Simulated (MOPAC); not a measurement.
# C3H5BCl2 (SMILES C=CCB(Cl)Cl): PM6-D3H4

Aim: the vertical ionisation energy of C3H5BCl2 at PM6-D3H4, from 2 runs. 

Program for the calculation: MOPAC 23.2.5.

13 further runs of the same task are left out: 4 that didn't finish, 9 set aside as unsound or not needed.

## 1. The structure to begin with

C3H5BCl2 has 11 atoms, charge 0, and is taken as a singlet. As SMILES, `C=CCB(Cl)Cl`. The shape was relaxed beforehand at PM6-D3H4. This is one conformer, not always the lowest.

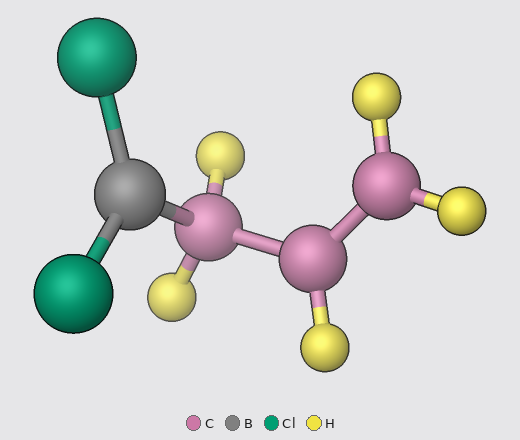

Viewed from a chosen angle; carbon pink, boron grey, chlorine teal, hydrogen yellow.

## 2. Vibrational wavenumbers at PM6-D3H4

The input, c3h5bcl2.mop:

```
pm6-d3h4 thermo(200,600,200) singlet force aux(precision=6) threads=1
PM6-D3H4 frequencies
C=CCB(Cl)Cl
C     -1.188489 +1    -0.786851 +1     0.798700 +1
C     -0.595993 +1    -0.573082 +1    -0.377079 +1
C      0.855355 +1    -0.255399 +1    -0.520767 +1
B      0.929218 +1     1.273627 +1    -0.185275 +1
Cl     1.582568 +1     1.852340 +1     1.321030 +1
Cl     0.333729 +1     2.475039 +1    -1.295996 +1
H     -2.252401 +1    -1.003449 +1     0.878408 +1
H     -0.650803 +1    -0.760097 +1     1.745263 +1
H     -1.159541 +1    -0.603231 +1    -1.314119 +1
H      1.218605 +1    -0.423283 +1    -1.558707 +1
H      1.482075 +1    -0.838186 +1     0.190485 +1
```

The run is started by

```console
$ mopac c3h5bcl2.mop
```

c3h5bcl2.out:

```text
MOPAC v23.2.5
PM6-D3H4 CALCULATION RESULTS
[...]
           Empirical Formula: C3 H5 B Cl2  =    11 atoms
      MOLECULAR POINT GROUP   :   C1
[...]
 DIPOLE           X         Y         Z       TOTAL
 POINT-CHG.     0.202    -0.533     1.682     1.776
 HYBRID        -0.037     0.074    -0.194     0.211
 SUM            0.165    -0.458     1.488     1.565
          GRADIENT NORM =   0.01506
[...]
          ZERO POINT ENERGY      45.109 KCAL/MOL
[...]
 FREQUENCY            21.55         C  1 -- H  7         +21.3% (999.0%)     43.8%
[...]
 FREQUENCY            55.80         C  1 -- C  2         +28.9% (852.1%)      0.0%
[...]
 FREQUENCY          2700.36         C  1 -- H  8         +46.0% ( 70.5%)     98.6%
[...]
 FREQUENCY          2744.67         C  2 -- H  9         +87.4% ( 94.5%)    100.0%
[...]
 FREQUENCY          2767.93         C  3 -- H 11         +49.4% ( 68.4%)     97.8%
[...]
 FREQUENCY          2820.71         C  1 -- H  7         +50.0% ( 69.1%)     96.7%
[...]
   TEMP. (K)   PARTITION FUNCTION   H.O.F.    ENTHALPY  HEAT CAPACITY ENTROPY
                                   KCAL/MOL   CAL/MOLE    CAL/K/MOL  CAL/K/MOL
 298.00  VIB.     0.2959D+03                  2900.7072    18.0182    21.0413
         ROT.     0.3742D+06                   888.2803     2.9808    28.4818
         INT.     0.1107D+09                  3788.9875    20.9990    49.5231
         TRA.     0.1315D+28                  1480.4672     4.9680    40.3277
         TOT.                      -57.441    5269.4547    25.9670    89.8508
 200.00  VIB.     0.5614D+02                  1402.7924    12.5795    15.0181
         ROT.     0.2058D+06                   596.1613     2.9808    27.2931
[...]
           FORCE CONSTANT IN CARTESIAN COORDINATES (Millidynes/A)
    ATOM   CHEMICAL       X               Y               Z
   NUMBER   SYMBOL  FORCE CONSTANT  FORCE CONSTANT  FORCE CONSTANT
      1       C       13.456139        6.574224        2.049770
      2       C       13.900312        7.490093        2.211305
      3       C        6.639874        6.872530        6.501667
      4       B        2.666325        3.653275        6.119298
      5      Cl        1.219561        2.386832        0.692343
      6      Cl        1.141988        1.109747        2.026081
      7       H        1.819794        3.206020        0.351574
      8       H        1.875449        3.158786        0.363002
      9       H        1.816894        3.264890        0.366223
     10       H        3.734403        0.790820        0.830022
[...]
 * JOB ENDED NORMALLY *
[...]
```

It took 0.56 s on 1 thread of Arm Neoverse N1, shared host.

## 3. The doublet cation: a single-point energy at PM6-D3H4

The input, input.mop:

```
DISP 1SCF CHARGE=1 PM6-D3H4 AUX(PRECISION=6) T=10M THREADS=1


C     -1.188489 +1    -0.786851 +1     0.798700 +1
C     -0.595993 +1    -0.573082 +1    -0.377079 +1
C      0.855355 +1    -0.255399 +1    -0.520767 +1
B      0.929218 +1     1.273627 +1    -0.185275 +1
Cl     1.582568 +1     1.852340 +1     1.321030 +1
Cl     0.333729 +1     2.475039 +1    -1.295996 +1
H     -2.252401 +1    -1.003449 +1     0.878408 +1
H     -0.650803 +1    -0.760097 +1     1.745263 +1
H     -1.159541 +1    -0.603231 +1    -1.314119 +1
H      1.218605 +1    -0.423283 +1    -1.558707 +1
H      1.482075 +1    -0.838186 +1     0.190485 +1
```

The run is started by

```console
$ mopac input.mop
```

input.out, cut to the lines that bear on the results:

```text
MOPAC v23.2.5
PM6-D3H4 CALCULATION RESULTS
[...]
           Empirical Formula: C3 H5 B Cl2  =    11 atoms
      MOLECULAR POINT GROUP   :   C1
[...]
     SCF FIELD WAS ACHIEVED
[...]
                              SUM =        167.36223 KCAL/MOL = FINAL HEAT OF FORMATION
          TOTAL ENERGY            =       -991.94654 EV
          ELECTRONIC ENERGY       =      -3509.66744 EV
          CORE-CORE REPULSION     =       2517.72090 EV
          COSMO AREA              =        145.93 SQUARE ANGSTROMS
          COSMO VOLUME            =        141.50 CUBIC ANGSTROMS
          IONIZATION POTENTIAL    =         15.236310 EV
          ALPHA SOMO LUMO (EV)    =        -15.307 -6.486
          BETA  SOMO LUMO (EV)    =        -15.236 -9.308
          NO. OF ALPHA ELECTRONS  =         17
          NO. OF BETA  ELECTRONS  =         16
          MOLECULAR WEIGHT        =        122.7885         POINT GROUP:  C1
[...]
                             CARTESIAN COORDINATES
   1    C       -1.188489000    -0.786851000     0.798700000
[...]
              NET ATOMIC CHARGES AND DIPOLE CONTRIBUTIONS
  ATOM NO.   TYPE          CHARGE      No. of ELECS.   s-Pop       p-Pop       d-Pop
    1          C          -0.083436        4.0834     1.17212     2.91132
    2          C           0.154154        3.8458     1.14977     2.69608
    3          C          -0.486759        4.4868     1.12632     3.36044
    4          B           0.350401        2.6496     0.99431     1.65529
    5         Cl          -0.012302        7.0123     1.99261     5.01618     0.00351
    6         Cl          -0.016976        7.0170     1.99271     5.02069     0.00358
    7          H           0.212001        0.7880     0.78800
    8          H           0.206492        0.7935     0.79351
    9          H           0.195283        0.8047     0.80472
   10          H           0.241167        0.7588     0.75883
   11          H           0.239975        0.7600     0.76003
 DIPOLE           X         Y         Z       TOTAL
 POINT-CHG.    -3.989    -7.115     0.233     8.161
 HYBRID         0.058    -0.170    -0.051     0.186
 SUM           -3.931    -7.285     0.183     8.280
[...]
                    (S**2)  =    0.761175
[...]
 * JOB ENDED NORMALLY *
[...]
```

Run time: 0.06 s. Hardware: 1 thread of Arm Neoverse N1, shared host.

## 4. Outcome

Level: PM6-D3H4.

| quantity | value |
| --- | --- |
| run 2, PM6-D3H4: heat of formation | -57.4 kcal/mol |
| run 2, PM6-D3H4: lowest harmonic wavenumber | 22 cm⁻¹ |
| run 2, PM6-D3H4: highest harmonic wavenumber | 2821 cm⁻¹ |
| run 2, PM6-D3H4: zero-point energy | 188.7 kJ/mol |
| doublet cation: total energy | -36.45336 Eh |
| doublet cation: HOMO energy (over α and β) | -15.24 eV |
| doublet cation: LUMO energy (over α and β) | -9.31 eV |
| doublet cation: dispersion energy | -5.63 kJ/mol |
| doublet cation: heat of formation | 167.4 kcal/mol |
| doublet cation: ⟨S²⟩ | 0.761 |
| vertical ionisation energy (to the doublet cation) | 9.748 eV |

The vertical ionisation energy comes to 9.75 eV (225 kcal/mol). All 27 modes (run 2, PM6-D3H4) are real, though the softest (22 cm⁻¹) is within numerical noise.
